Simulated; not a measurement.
# CH$_{3}$AlF$_{2}$: single-point calculation

- system: CH$_{3}$AlF$_{2}$, SMILES F[CH2][AlH][F]
- method: RKS TPSS/def2-SVPD

The geometry comes from this level: PBE0-D4/def2-TZVP.

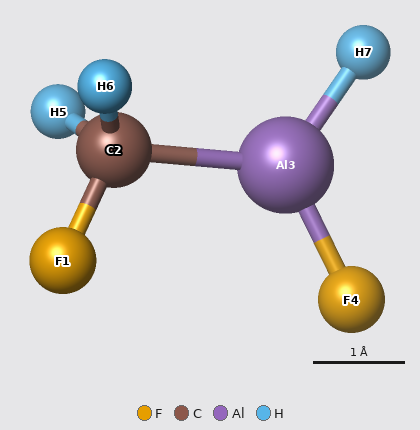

The structure as given in the input (ball-and-stick view, seen at a tilt; atoms are numbered from 1 in the order of the input). Sticks mark near contacts. Bond lengths as drawn: Al–C 1.97 Å, Al–F 1.65 Å, Al–H 1.58 Å, C–F 1.39 Å and C–H 1.10 Å.

Outcome

- outcome: refused by the program
- hardware: 2 threads of Arm Neoverse V1, 23 GiB of memory available, shared host

Diagnosis

This input holds a deliberate fault: method. The program refused the input: “YAML parse error: error: line 13 column 19: hamiltonian.xc: no functional is named "TPSS" …”

Input file
```yaml
crystal:
  periodic: [false, false, false]
  atoms:
    - {symbol: F, position_ang: [-1.721665, 0.760984, 0.034035]}
    - {symbol: C, position_ang: [-0.340088, 0.803436, -0.134198]}
    - {symbol: Al, position_ang: [0.519530, -0.954016, 0.129801]}
    - {symbol: F, position_ang: [-0.406123, -2.263023, 0.504921]}
    - {symbol: H, position_ang: [-0.132537, 1.197473, -1.138600]}
    - {symbol: H, position_ang: [0.064008, 1.549197, 0.564190]}
    - {symbol: H, position_ang: [2.077975, -1.162050, -0.005950]}
basis:
  gaussian: {orbitals: def2-SVPD}
hamiltonian: {xc: {name: TPSS}}
```

Run as:
```bash
dft run in.yaml --threads 2 --pin off --events-out ev --progress --plain --max-ram 4352MiB
```

What the program printed
```
Error: YAML parse error: error: line 13 column 19: hamiltonian.xc: no functional is named "TPSS"; the names, which are not case-sensitive, are SVWN5, SPW92, PBE, PBE0, PBEsol, revPBE, revPBE0, RPBE, rPW86-PBE, HSE06, wPBEh, LC-wPBE, HISS, HF, BLYP, B3LYP, B3LYP5, BHLYP, CAM-B3LYP, r2SCAN, r2SCANh, r2SCAN0, r2SCAN50, B97, wB97, wB97X, wB97X-V, B97M-V, wB97M-V, B2PLYP, B2GP-PLYP, PBE0-DH, PBE-QIDH
  --> <input>:13:19
   |
11 | basis:
12 |   gaussian: {orbitals: def2-SVPD}
13 | hamiltonian: {xc: {name: TPSS}}
   |                   ^ hamiltonian.xc: no functional is named "TPSS"; the names, which are not case-sensitive, are SVWN5, SPW92, PBE, PBE0, PBEsol, revPBE, revPBE0, RPBE, rPW86-PBE, HSE06, wPBEh, LC-wPBE, HISS, HF, BLYP, B3LYP, B3LYP5, BHLYP, CAM-B3LYP, r2SCAN, r2SCANh, r2SCAN0, r2SCAN50, B97, wB97, wB97X, wB97X-V, B97M-V, wB97M-V, B2PLYP, B2GP-PLYP, PBE0-DH, PBE-QIDH
```

Time and hardware: the run behind this (7 atoms in its input) lasted 0.05 s of wall time on 2 threads of Arm Neoverse V1. The machine was shared, and the program was a development build.
